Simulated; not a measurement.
# C2H9AlBNOSi: molecular dynamics, part 2 of 2

Purpose: to follow the molecule's vibrations and see whether its bonds hold. The start is relaxed first. Runs: 175 steps of 0.5 fs under a Langevin thermostat, set from 700 K to 175 K by a schedule; 250 steps of 0.5 fs under a Nosé-Hoover thermostat at 100 K. SMILES of the start: B[CH]1[Al]([OH])[CH2][SiH]1N.

RKS PBE-D4/STO-3G. The steps go on from the part before.

## Step 7: Snapshots as a file

Extended XYZ, with forces in eV/Å:

```xyz
16
time_fs=14.5 T=395 dE=0.5190
B    -0.691   -1.822    0.887    0.407   -2.208    2.141
C    -0.138   -0.482    1.081   -0.204    0.898    0.158
Al    0.896   -0.878   -0.588    0.195   -0.257   -0.402
O     2.167   -1.936   -0.974    0.213   -0.755    0.520
C     0.139    0.526   -1.604   -0.563    0.642    1.348
Si   -0.775    0.978    0.066    1.567    0.721   -1.246
N     0.128    2.450    0.623    0.418   -2.062   -0.012
H    -1.239   -2.180   -0.070   -0.425    0.050   -0.847
H    -0.477   -2.730    1.719   -0.230    1.274   -1.210
H     0.348   -0.227    2.039    0.097   -0.146   -0.144
H     2.208   -2.618   -0.179    0.066    0.483   -0.464
H    -0.433    0.471   -2.529   -0.491   -0.616   -0.197
H     0.845    1.344   -1.777    0.442    0.225    0.076
H    -2.194    1.213    0.003   -0.792   -0.205    0.059
H    -0.181    3.208   -0.038   -0.438    0.859    0.789
H    -0.174    2.600    1.634   -0.263    1.099   -0.570
16
time_fs=29.0 T=341 dE=0.6519
B    -0.609   -1.893    1.069    0.040    2.566   -1.682
C    -0.081   -0.445    1.103    1.104   -1.192    1.705
Al    0.929   -0.840   -0.593    0.324   -0.636    0.282
O     2.120   -1.970   -1.083   -0.162    0.527   -0.473
C     0.100    0.603   -1.518    1.029   -0.649   -2.209
Si   -0.797    0.949    0.014    1.521    0.344    1.997
N     0.096    2.433    0.567   -0.582   -0.106   -0.432
H    -1.221   -2.147    0.059    0.059   -0.207    0.546
H    -0.381   -2.753    1.803    0.341   -0.464    0.553
H     0.596   -0.111    1.999   -1.333   -0.570   -1.519
H     2.245   -2.594   -0.288    0.083   -0.400    0.546
H    -0.436    0.303   -2.444    0.152    0.432    0.320
H     0.846    1.411   -1.724   -0.673   -0.406   -0.134
H    -2.189    0.840    0.071   -1.937    0.250   -0.167
H    -0.356    3.196   -0.064    0.270   -0.034    1.052
H    -0.241    2.628    1.568   -0.236    0.545   -0.385
16
time_fs=44.0 T=395 dE=0.6199
B    -0.511   -1.844    1.157   -0.380   -0.519   -0.289
C    -0.016   -0.472    1.125   -1.659    1.138   -2.694
Al    1.007   -0.819   -0.582   -0.408    0.623   -0.662
O     2.082   -1.988   -1.192    0.322   -0.376    0.628
C     0.118    0.566   -1.611   -0.619   -0.693    2.143
Si   -0.825    0.927    0.043    3.110    0.153   -0.301
N     0.016    2.446    0.546    0.030    0.172    1.214
H    -1.324   -2.289    0.421    0.168    0.047   -0.073
H     0.020   -2.530    1.915    0.090   -0.917    0.493
H     0.553   -0.153    1.950    1.435    0.790    1.576
H     2.310   -2.576   -0.362   -0.026    0.062   -0.381
H    -0.564    0.251   -2.393   -0.138   -0.233   -0.677
H     0.633    1.487   -1.884    0.416    0.081   -0.319
H    -2.207    0.992   -0.079   -2.208   -0.106    0.081
H    -0.367    3.277    0.039   -0.311    0.345   -1.363
H    -0.370    2.754    1.489    0.177   -0.567    0.624
16
time_fs=58.5 T=242 dE=0.9660
B    -0.419   -1.868    1.256    1.357   -0.212    0.749
C    -0.002   -0.413    1.047    2.501   -0.589    2.519
Al    1.079   -0.769   -0.608    0.236   -1.943    0.169
O     2.066   -2.025   -1.266   -0.062    0.503    0.086
C     0.057    0.456   -1.591    0.156    0.731   -1.437
Si   -0.814    0.938    0.057    0.988   -0.194   -1.081
N    -0.069    2.474    0.567   -0.742    3.471    0.008
H    -1.257   -2.373    0.622   -0.515    0.085   -0.431
H     0.173   -2.714    1.969   -0.565    1.626   -0.815
H     0.813    0.035    1.801   -1.880   -1.071   -1.349
H     2.409   -2.691   -0.555   -0.278    0.316    0.207
H    -0.496   -0.002   -2.455   -0.205    0.192    0.944
H     0.691    1.225   -2.097   -0.513    0.171    0.614
H    -2.216    0.905    0.085   -1.747   -0.094   -0.086
H    -0.527    3.278   -0.050    0.948   -1.470   -0.070
H    -0.487    2.921    1.470    0.321   -1.520   -0.025
16
time_fs=73.0 T=378 dE=0.6759
B    -0.313   -1.823    1.300   -0.802   -0.240   -0.448
C     0.117   -0.427    1.083   -1.728    0.186   -2.811
Al    1.135   -0.810   -0.631   -1.808    1.210   -0.042
O     2.069   -2.025   -1.332    0.447   -0.271   -0.016
C    -0.003    0.425   -1.586   -0.238    0.156   -0.216
Si   -0.799    0.931    0.019    1.388   -0.333    1.388
N    -0.143    2.555    0.567    0.698   -2.215    0.342
H    -1.280   -2.257    0.722    0.805   -0.169    0.335
H     0.361   -2.452    2.037   -0.336   -0.439   -0.087
H     0.759   -0.102    1.824    2.236    1.411    2.178
H     2.247   -2.583   -0.490    0.440   -0.703    0.154
H    -0.766   -0.062   -2.207    0.086   -0.358   -0.296
H     0.315    1.314   -2.140    0.540   -0.024   -0.230
H    -2.231    0.788    0.141   -0.633    0.033   -0.055
H    -0.473    3.272   -0.099   -0.709    1.047   -0.934
H    -0.739    2.716    1.412   -0.385    0.709    0.740
16
time_fs=87.5 T=304 dE=0.8134
B    -0.223   -1.781    1.323   -0.269    0.976   -1.127
C     0.253   -0.359    1.077    0.662    0.563    1.390
Al    1.099   -0.809   -0.663    0.521   -1.285   -0.892
O     2.127   -2.057   -1.358   -0.504    0.539    0.461
C    -0.066    0.413   -1.642    1.027   -0.710    0.761
Si   -0.762    0.903    0.057   -0.316    0.433    0.075
N    -0.238    2.587    0.581    0.258   -1.201   -0.690
H    -1.045   -2.345    0.656    0.135    0.685   -0.014
H     0.280   -2.500    2.046    0.838   -0.631    1.099
H     1.016    0.186    1.799   -1.533   -1.442   -1.229
H     2.394   -2.822   -0.694   -0.415    0.919    0.024
H    -0.767   -0.226   -2.201   -0.162    0.391   -0.321
H     0.420    1.165   -2.289   -0.414   -0.021    0.085
H    -2.251    0.758    0.082    0.572   -0.149    0.211
H    -0.532    3.127   -0.327   -0.450    0.406    1.837
H    -0.856    2.816    1.455    0.051    0.528   -1.670
```

On run 1: The set-point goes from 700 to 175 K in 88 fs, and the last tenth of the run averages 371 K. Such a rate, of order 10^16 K/s, is far beyond any furnace or quench, and the atoms lag the set-point. The bonding pattern survives the run.

## Step 8: Run 2

250 steps of 0.5 fs under a Nosé-Hoover thermostat at 100 K, from the relaxed start.

The input, input.yaml:

```yaml
crystal:
  periodic: [false, false, false]
  atoms:
    - { symbol: B, position_ang: [-0.767547, -1.821149, 0.746893] }
    - { symbol: C, position_ang: [-0.233236, -0.477526, 1.06254] }
    - { symbol: Al, position_ang: [0.869778, -0.945442, -0.604836] }
    - { symbol: O, position_ang: [2.238205, -1.93615, -0.865067] }
    - { symbol: C, position_ang: [0.096755, 0.507553, -1.574202] }
    - { symbol: Si, position_ang: [-0.720905, 1.050377, 0.045647] }
    - { symbol: "N", position_ang: [0.180851, 2.469081, 0.71764] }
    - { symbol: H, position_ang: [-1.342134, -2.00157, -0.280991] }
    - { symbol: H, position_ang: [-0.543042, -2.768064, 1.408622] }
    - { symbol: H, position_ang: [0.306045, -0.317355, 2.012331] }
    - { symbol: H, position_ang: [2.305557, -2.521609, -0.016516] }
    - { symbol: H, position_ang: [-0.626836, 0.238586, -2.35929] }
    - { symbol: H, position_ang: [0.792714, 1.253706, -1.987819] }
    - { symbol: H, position_ang: [-2.179106, 1.228315, -0.023186] }
    - { symbol: H, position_ang: [-0.104192, 3.307085, 0.120968] }
    - { symbol: H, position_ang: [-0.295808, 2.711361, 1.641567] }
basis:
  gaussian: { orbitals: STO-3G }
hamiltonian:
  xc: pbe
  dispersion: d4
md:
  timestep: 0.5
  n_steps: 250
  ensemble: nvt_nose_hoover
  temperature: 100.0
  initial_velocities: maxwell_boltzmann
  seed: 707621
scf:
  lower_state_search: "off"
```

Launch:

```bash
$ dft run input.yaml --threads 1 --pin off --max-ram 2048MiB --backend cpu --events-out ev --progress --plain --runs-dir out
```

What it wrote (excerpt; [...] marks lines left out):

```text
Warning: RAYON_NUM_THREADS=1 ignored (pool sized by the plan → 1); use --threads N
[...]
Functional definition: PBE
[...]
738 factors; integrals over basis functions are off by at most 3.1e-5 eV
[...]
mean field -20640.75182455 eV, -758.5336387479 hartree, gradient 2.3e-6 eV, S^2 0.000000; 0 other end points of the search recorded, 0 dependent functions left out
[...]
reference -20640.75185331 eV, -758.5336398049 hartree; 34, 34 occupied and 18, 18 virtual orbitals, 738 factors
[...]
md step    54: t =    27.00 fs  T =    50.5 K  F+E_penalty+E_count = -20641.09288330 eV  E_kin = 0.091451 eV  conserved = -20641.00439652 eV  (14 SCF iters)
[...]
md step    71: t =    35.50 fs  T =    47.2 K  F+E_penalty+E_count = -20641.08499268 eV  E_kin = 0.085341 eV  conserved = -20641.00494483 eV  (14 SCF iters)
md step    72: t =    36.00 fs  T =    38.4 K  F+E_penalty+E_count = -20641.06865809 eV  E_kin = 0.069429 eV  conserved = -20641.00465420 eV  (14 SCF iters)
```

## Step 9: More of the same log: dynamics from the start

The log, continued (excerpt; [...] marks lines left out):

```text
md step    73: t =    36.50 fs  T =    29.5 K  F+E_penalty+E_count = -20641.05217325 eV  E_kin = 0.053399 eV  conserved = -20641.00430759 eV  (14 SCF iters)
[...]
md step    98: t =    49.00 fs  T =    55.7 K  F+E_penalty+E_count = -20641.09551510 eV  E_kin = 0.100875 eV  conserved = -20641.00479274 eV  (14 SCF iters)
[...]
md step   123: t =    61.50 fs  T =    48.7 K  F+E_penalty+E_count = -20641.07631863 eV  E_kin = 0.088124 eV  conserved = -20641.00440086 eV  (14 SCF iters)
[...]
md step   148: t =    74.00 fs  T =    64.2 K  F+E_penalty+E_count = -20641.09687177 eV  E_kin = 0.116166 eV  conserved = -20641.00473072 eV  (14 SCF iters)
[...]
md step   171: t =    85.50 fs  T =    57.6 K  F+E_penalty+E_count = -20641.07611748 eV  E_kin = 0.104206 eV  conserved = -20641.00461579 eV  (14 SCF iters)
md step   172: t =    86.00 fs  T =    59.8 K  F+E_penalty+E_count = -20641.07975758 eV  E_kin = 0.108207 eV  conserved = -20641.00464331 eV  (14 SCF iters)
```

## Step 10: More of the same log: dynamics from the start

Output, continued (excerpt; [...] marks lines left out):

```text
md step   173: t =    86.50 fs  T =    60.8 K  F+E_penalty+E_count = -20641.08103997 eV  E_kin = 0.109954 eV  conserved = -20641.00457575 eV  (14 SCF iters)
[...]
md step   192: t =    96.00 fs  T =    70.3 K  F+E_penalty+E_count = -20641.08963255 eV  E_kin = 0.127156 eV  conserved = -20641.00453681 eV  (14 SCF iters)
[...]
Atom 13 at    -2.196663     1.207226    -0.081808 Å, force     0.822301    -0.065936     0.025828 eV/Å
Atom 14 at    -0.045135     3.272857     0.062037 Å, force     0.158572    -0.237828     0.440175 eV/Å
Atom 15 at    -0.508484     2.826122     1.594110 Å, force     0.294209    -0.343110    -0.524841 eV/Å
Dipole moment:     0.119121     0.239938    -0.199273 e Å
Checks for a lower state left out: stability, starts, cluster_reference, orbital_swaps, neighbouring_geometries, increment
```

Run time: 14 min. Hardware: 1 thread of Arm Neoverse V1, shared host; peak memory 0.097 GiB.

## Step 11: The trajectory

The trajectory, every 13 steps (energies from step 0):

| time (fs) | T (K) | potential energy change (meV/atom) | conserved energy change (meV/atom) |
| --- | --- | --- | --- |
| 0.0 | 100 | 0.0 | 0.00 |
| 6.5 | 45 | 6.3 | 0.06 |
| 13.0 | 58 | 4.9 | 0.07 |
| 19.5 | 61 | 4.6 | 0.03 |
| 26.0 | 58 | 5.0 | 0.04 |
| 32.5 | 40 | 7.1 | 0.09 |
| 39.0 | 48 | 6.3 | 0.04 |
| 45.5 | 64 | 4.6 | 0.03 |
| 52.0 | 40 | 7.6 | 0.08 |
| 58.5 | 43 | 7.4 | 0.07 |
| 65.0 | 61 | 5.6 | 0.04 |
| 71.5 | 46 | 7.6 | 0.08 |
| 78.0 | 56 | 6.8 | 0.08 |
| 84.5 | 51 | 7.7 | 0.07 |
| 91.0 | 67 | 6.2 | 0.08 |
| 97.5 | 57 | 7.7 | 0.10 |
| 104.0 | 56 | 8.1 | 0.10 |
| 110.5 | 72 | 6.5 | 0.07 |
| 117.0 | 61 | 8.1 | 0.08 |
| 123.5 | 65 | 8.0 | 0.10 |
| 125.0 | 76 | 6.7 | 0.08 |

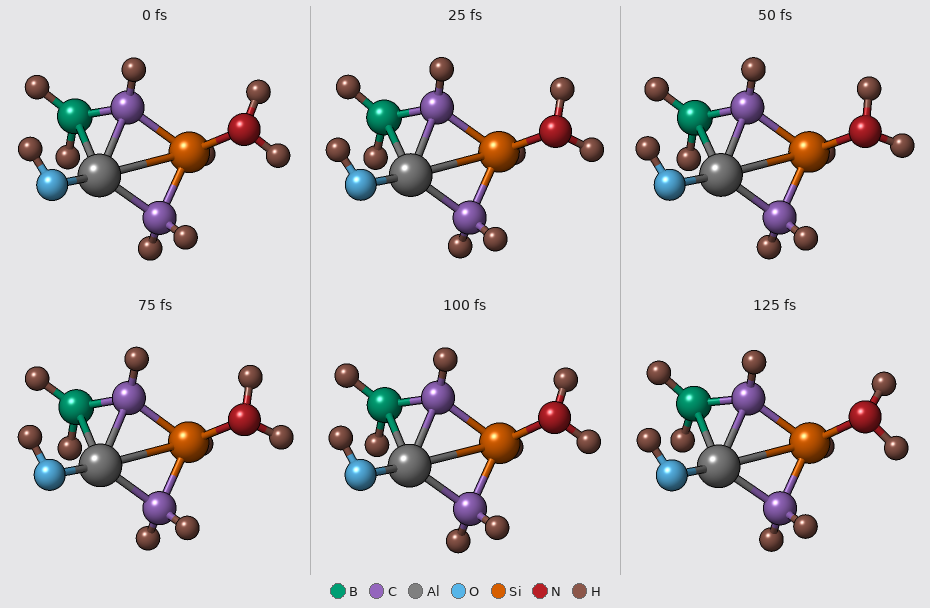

Six frames of the run, seen from a chosen angle. Sticks join atoms within a bonding distance in each frame.

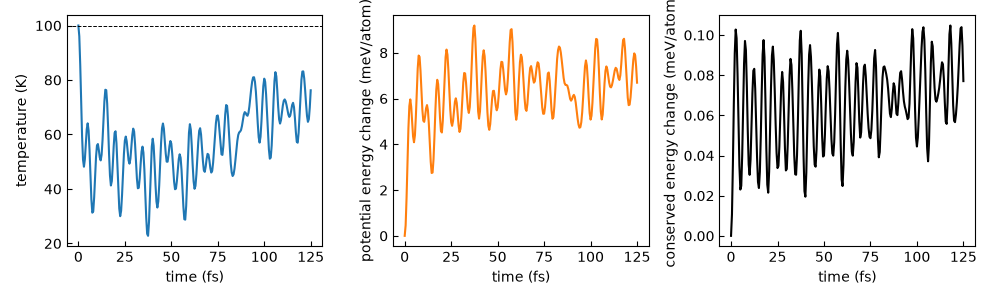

Traces against time; each panel has its own scale. The dashed line is the set temperature.

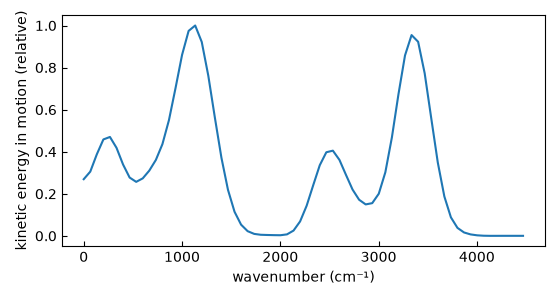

Power spectrum of the mass-weighted velocities; a run of 125 fs resolves no finer than about 530 cm⁻¹.

Maxima of the velocity power spectrum (cm⁻¹, relative height; resolution about 530 cm⁻¹): 1130 (100), 2540 (41), 3340 (95).

## Step 12: Snapshots as a file

Positions (Å) and forces (eV/Å):

```xyz
16
time_fs=21.0 T=49 dE=0.0954
B    -0.783   -1.844    0.724    0.074   -0.071    0.367
C    -0.231   -0.489    1.070    0.270   -0.523    0.078
Al    0.897   -0.914   -0.595   -0.026   -0.393    0.157
O     2.218   -1.970   -0.864    0.085   -0.121    0.181
C     0.095    0.515   -1.570   -0.798   -0.676    0.113
Si   -0.721    1.045    0.054    0.515    0.392    0.036
N     0.172    2.501    0.675    0.273   -0.723    0.211
H    -1.359   -2.075   -0.303    0.165    0.365    0.186
H    -0.595   -2.810    1.402    0.073    0.469   -0.209
H     0.329   -0.365    2.039   -0.497   -0.021   -0.650
H     2.308   -2.576   -0.022   -0.181    0.351   -0.276
H    -0.682    0.230   -2.306    0.309   -0.089    0.014
H     0.759    1.233   -2.032    0.361    0.609   -0.204
H    -2.162    1.245   -0.013   -0.314   -0.034   -0.045
H    -0.275    3.358    0.253   -0.292    0.306   -0.293
H    -0.140    2.588    1.685   -0.017    0.159    0.334
16
time_fs=41.5 T=41 dE=0.1141
B    -0.785   -1.819    0.719    0.088   -0.424    0.026
C    -0.214   -0.480    1.032    0.444   -0.414    1.681
Al    0.916   -0.907   -0.584   -0.183    0.234   -0.301
O     2.204   -1.988   -0.867    0.084   -0.126    0.185
C     0.083    0.501   -1.571   -0.504   -0.602    0.191
Si   -0.725    1.039    0.062   -0.779    0.245   -0.436
N     0.168    2.503    0.672    0.168   -0.568   -0.364
H    -1.344   -1.995   -0.314   -0.018    0.069   -0.068
H    -0.582   -2.812    1.352   -0.046    0.550   -0.069
H     0.275   -0.346    2.045   -0.332   -0.092   -0.970
H     2.208   -2.542    0.008    0.166   -0.102   -0.084
H    -0.592    0.153   -2.378   -0.004    0.202    0.316
H     0.711    1.283   -1.968    0.619    0.576   -0.429
H    -2.211    1.221    0.021    0.574   -0.027    0.018
H    -0.414    3.311    0.320   -0.155    0.520   -0.172
H    -0.029    2.564    1.709   -0.123   -0.042    0.476
16
time_fs=62.5 T=40 dE=0.1267
B    -0.769   -1.785    0.723   -0.179   -0.750    0.333
C    -0.194   -0.490    1.071    0.790    1.143    1.102
Al    0.919   -0.908   -0.594   -0.083   -0.003   -0.061
O     2.205   -2.008   -0.862   -0.067    0.416   -0.419
C     0.084    0.516   -1.576   -0.320   -0.700    0.405
Si   -0.739    1.049    0.044    1.201   -0.705    0.368
N     0.150    2.474    0.689    0.178   -0.038   -0.410
H    -1.321   -1.889   -0.305   -0.272   -0.198   -0.477
H    -0.633   -2.761    1.374    0.037    0.082   -0.112
H     0.335   -0.372    2.080   -0.636    0.054   -1.271
H     2.258   -2.574   -0.011   -0.016   -0.225    0.395
H    -0.632    0.180   -2.341   -0.051    0.001   -0.021
H     0.712    1.282   -2.012    0.514    0.512   -0.289
H    -2.162    1.184   -0.050   -0.890    0.141    0.035
H    -0.370    3.329    0.342   -0.053    0.290   -0.068
H    -0.031    2.526    1.725   -0.153   -0.021    0.488
16
time_fs=83.5 T=45 dE=0.1316
B    -0.764   -1.771    0.741    0.096   -0.677    0.355
C    -0.204   -0.459    1.046    1.026    0.908    1.338
Al    0.902   -0.913   -0.607    0.112   -0.606    0.128
O     2.203   -1.999   -0.861    0.010    0.080    0.010
C     0.100    0.498   -1.583    0.078    0.300    0.392
Si   -0.726    1.030    0.040   -0.825    1.023   -0.171
N     0.146    2.473    0.729   -0.041   -0.135    0.121
H    -1.307   -1.958   -0.289   -0.214   -0.059   -0.204
H    -0.554   -2.691    1.436   -0.070   -0.254   -0.028
H     0.364   -0.244    2.011   -0.733   -0.461   -0.987
H     2.281   -2.571   -0.002   -0.122    0.170   -0.087
H    -0.636    0.255   -2.339   -0.336   -0.340   -0.594
H     0.799    1.228   -2.005    0.041    0.308   -0.042
H    -2.230    1.223    0.029    0.939   -0.201   -0.164
H    -0.293    3.353    0.309   -0.043   -0.166   -0.067
H    -0.230    2.529    1.729    0.082    0.112    0.001
16
time_fs=104.0 T=56 dE=0.1294
B    -0.752   -1.834    0.790   -0.070    0.451   -0.452
C    -0.189   -0.475    1.057   -0.110    0.517    0.693
Al    0.876   -0.944   -0.610   -0.143    0.551   -0.304
O     2.211   -1.976   -0.870    0.050   -0.356    0.527
C     0.109    0.525   -1.601    0.930    0.116    1.007
Si   -0.716    1.065    0.022    1.001   -0.791   -0.006
N     0.134    2.475    0.765   -0.171    0.340    0.235
H    -1.366   -2.040   -0.234    0.333    0.185    0.420
H    -0.514   -2.778    1.442    0.042   -0.091    0.191
H     0.346   -0.218    2.028   -0.404   -0.595   -1.021
H     2.231   -2.520    0.024    0.139    0.139   -0.466
H    -0.578    0.235   -2.377   -0.767   -0.173   -0.657
H     0.790    1.289   -2.013    0.066   -0.179    0.033
H    -2.131    1.179   -0.114   -1.105    0.155    0.051
H    -0.146    3.348    0.207    0.006   -0.238    0.102
H    -0.382    2.655    1.694    0.205   -0.030   -0.354
16
time_fs=125.0 T=76 dE=0.1071
B    -0.731   -1.843    0.811   -0.584    0.258   -0.427
C    -0.239   -0.458    1.041    0.468   -0.556    0.515
Al    0.850   -0.965   -0.628    0.063   -0.074    0.230
O     2.218   -1.948   -0.874    0.136    0.012   -0.259
C     0.146    0.525   -1.583    0.926    0.541    0.648
Si   -0.697    1.062    0.029   -1.380   -0.065   -0.108
N     0.122    2.482    0.782   -0.203    0.867   -0.101
H    -1.431   -2.148   -0.126    0.430    0.314    0.314
H    -0.413   -2.714    1.520    0.160   -0.265    0.147
H     0.386   -0.300    1.956   -0.314    0.047   -0.424
H     2.288   -2.554   -0.048   -0.041   -0.088    0.173
H    -0.531    0.283   -2.382   -0.786   -0.127   -0.737
H     0.881    1.261   -1.964   -0.152   -0.216    0.089
H    -2.197    1.207   -0.082    0.822   -0.066    0.026
H    -0.045    3.273    0.062    0.159   -0.238    0.440
H    -0.508    2.826    1.594    0.294   -0.343   -0.525
```

Reading of run 2. Against a set 100 K the second half averages 64 K with a spread of 10 K; 7 meV/atom has gone into potential energy, and a thermostat that acts over some 100 fs has not made it up in 125 fs. The conserved energy strays from its start by at most 0.10 meV/atom, 1.6 % of the mean kinetic energy, which is good for a step of 0.5 fs. No bond forms or breaks.

## Step 13: Results

What follows sums up all 2 parts.

```
                                     quantity                                    value
                      relaxation of the start                 19 moves, 1.673 eV lower
                                run 1: length                      175 steps of 0.5 fs
      run 1: temperature, first and last step                            656 and 304 K
              run 1: temperature, second half            mean 358 K, from 242 to 470 K
         run 1: potential energy, second half  +45 meV/atom from this run's first step
                run 1: bonds formed or broken                                        0
                                run 2: length                      250 steps of 0.5 fs
      run 2: temperature, first and last step                             100 and 76 K
              run 2: temperature, second half               mean 64 K, from 40 to 83 K
         run 2: potential energy, second half   +7 meV/atom from this run's first step
run 2: largest change of the conserved energy                            0.10 meV/atom
                run 2: bonds formed or broken                                        0
```

In words: Mean temperatures of the second halves: 358 K, 64 K. No bond formed or broke in any run. A run of 125 fs with 16 atoms shows the motion but fixes no equilibrium value. The nuclei move classically, without zero-point motion, which matters most for hydrogen. The basis is very small, so the numbers are rough.
